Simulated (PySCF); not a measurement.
**One shape, several levels: triplet C2H3F**

Wanted: a comparison of 6 runs (UBHLYP/def2-TZVP, UCAM-B3LYP/def2-TZVP, UM06-2X/def2-TZVP, UM06-L/def2-TZVP, UPBE/def2-TZVP, UTPSS/def2-TZVP) of triplet C2H3F. 

Program for the calculation: PySCF 2.14.0.

1 further run of the same task is left out (set aside as unsound or not needed).

**1. The system as given**

The species is C2H3F (6 atoms), meant as a triplet with charge 0. As SMILES of the parent species, `C=CF`. The shape is that of a PBE0-D4/def2-TZVP optimisation. That shape belongs to the parent species and isn't relaxed for this state.

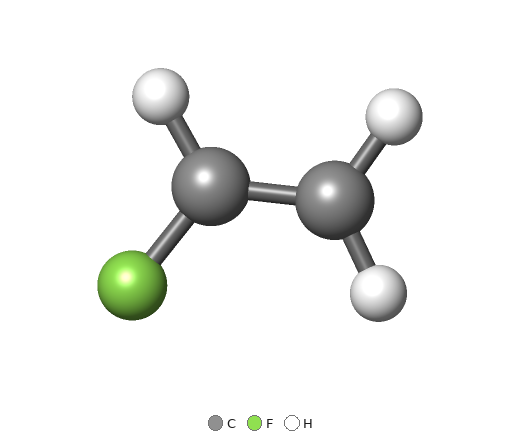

The structure, seen from a chosen angle (carbon grey, fluorine green, hydrogen white).

**2. The energy at UBHLYP/def2-TZVP (run 1)**

File input.py:

```python
from pyscf import gto, dft

mol = gto.Mole()
mol.atom = [
    ('C', (-0.536200, 0.076400, -0.442800)),
    ('C', (0.490000, -0.016300, 0.376600)),
    ('F', (0.966200, -1.192400, 0.795500)),
    ('H', (-1.043900, -0.803300, -0.816600)),
    ('H', (-0.880200, 1.054100, -0.749700)),
    ('H', (1.046100, 0.817400, 0.790700)),
]
mol.verbose = 3
mol.charge = 0
mol.basis = 'def2-tzvp'
mol.max_memory = 1860
mol.spin = 2
mol.build()

ks = dft.UKS(mol, xc='bhandhlyp')
ks.conv_tol = 1e-10
ks.grids.level = 5
ks.kernel()
if not ks.converged:
    ks = ks.newton().run(ks.mo_coeff, ks.mo_occ)

energy = ks.e_tot
print('Final energy', energy)
```

Launch:

```console
$ OMP_NUM_THREADS=1 python input.py
```

The program printed:

```text
WARN: HOMO -0.0133156854946961 >= LUMO -0.296913729929564

converged SCF energy = -177.652037501083  <S^2> = 2.0096073  2S+1 = 3.0063981
Final energy -177.6520375010827
```

Run time: 30 s. Hardware: 1 thread of Arm Neoverse V2, shared host; peak memory 0.6 GiB.

**3. The energy at UCAM-B3LYP/def2-TZVP (run 2)**

File input.py:

```python
from pyscf import gto, dft

mol = gto.Mole()
mol.atom = '''
C     -0.536200     0.076400    -0.442800
C      0.490000    -0.016300     0.376600
F      0.966200    -1.192400     0.795500
H     -1.043900    -0.803300    -0.816600
H     -0.880200     1.054100    -0.749700
H      1.046100     0.817400     0.790700
'''
mol.charge = 0
mol.max_memory = 1860
mol.spin = 2
mol.basis = 'def2-tzvp'
mol.verbose = 3
mol.build()

myscf = dft.UKS(mol, xc='cam-b3lyp')
myscf.conv_tol = 1e-10
myscf.grids.level = 5
myscf.kernel()
if not myscf.converged:
    myscf = myscf.newton().run(myscf.mo_coeff, myscf.mo_occ)

etot = myscf.e_tot
print('Final energy', etot)
```

Launch:

```console
$ OMP_NUM_THREADS=1 python input.py
```

The program printed:

```text
WARN: HOMO -0.0183971911129674 >= LUMO -0.297017588468353

converged SCF energy = -177.666996509155  <S^2> = 2.0069102  2S+1 = 3.0046033
Final energy -177.6669965091553
```

Run time: 41 s. Hardware: 1 thread of Arm Neoverse V2, shared host; peak memory 0.6 GiB.

Runs 3 to 5 aren't shown in full; the table further down has their settings and results.

**4. A single-point energy at UTPSS/def2-TZVP (run 6)**

File run.py:

```python
from pyscf import gto, dft

molecule = gto.Mole()
molecule.atom = '''
C     -0.536200     0.076400    -0.442800
C      0.490000    -0.016300     0.376600
F      0.966200    -1.192400     0.795500
H     -1.043900    -0.803300    -0.816600
H     -0.880200     1.054100    -0.749700
H      1.046100     0.817400     0.790700
'''
molecule.verbose = 3
molecule.max_memory = 1860
molecule.charge = 0
molecule.spin = 2
molecule.basis = 'def2-tzvp'
molecule.build()

mf = dft.UKS(molecule)
mf.xc = 'tpss'
mf.grids.level = 5
mf.conv_tol = 1e-10
mf.kernel()
if not mf.converged:
    mf = mf.newton().run(mf.mo_coeff, mf.mo_occ)

etot = mf.e_tot
print(f'total energy: {etot:.8f} hartree')
```

Launch:

```console
$ OMP_NUM_THREADS=1 python run.py
```

The program printed:

```text
WARN: HOMO -0.0730169976615684 >= LUMO -0.306637167821471

WARN: HOMO -0.0372340028482689 >= LUMO -0.147658994917066

WARN: HOMO -0.0649916065108869 >= LUMO -0.184088848339609

WARN: HOMO -0.0805142637866219 >= LUMO -0.195869028236572

WARN: HOMO -0.0751080485547853 >= LUMO -0.185923934052212

WARN: HOMO -0.0759190724046057 >= LUMO -0.185785578058269

WARN: HOMO -0.0756746899282454 >= LUMO -0.185399067264772

WARN: HOMO -0.0758063333966703 >= LUMO -0.185422902815471

WARN: HOMO -0.0757960177089743 >= LUMO -0.185418045145127

WARN: HOMO -0.0757978940765334 >= LUMO -0.185421666051166

WARN: HOMO -0.0757975101232944 >= LUMO -0.185422053966519

WARN: HOMO -0.0757975658554138 >= LUMO -0.185421902986963

converged SCF energy = -177.756810354475  <S^2> = 2.0085683  2S+1 = 3.0057067
total energy: -177.75681035 hartree
```

Wall time 75 s (1 thread of Arm Neoverse V2, shared host); peak memory 0.65 GiB.

**5. All runs side by side**

```
run                 level  energy (Eh)  dipole moment (D)  HOMO energy (eV)   ⟨S²⟩  wall time
  1      UBHLYP/def2-TZVP  -177.652038               1.48             -4.47  2.010       30 s
  2  UCAM-B3LYP/def2-TZVP  -177.666997               1.35             -4.63  2.007       41 s
  3     UM06-2X/def2-TZVP  -177.652076               1.42             -4.32  2.009       81 s
  4      UM06-L/def2-TZVP  -177.700441               1.17             -1.95  2.012       74 s
  5        UPBE/def2-TZVP  -177.529745               1.10             -1.97  2.006       28 s
  6       UTPSS/def2-TZVP  -177.756810               1.17             -2.06  2.009       75 s
```

**6. Results**

| quantity | value |
| --- | --- |
| run 6: total energy | -177.75681 Eh |
| run 6: dipole moment | 1.17 D |
| run 6: HOMO energy (highest over α and β) | -2.06 eV |
| run 6: ⟨S²⟩ | 2.009 |

What this shows: The dipole moment (its size) runs from 1.10 D (UPBE/def2-TZVP) to 1.48 D (UBHLYP/def2-TZVP). Totals of different functionals can't be ranked against each other. All runs together took 5.5 min, the longest 81 s.
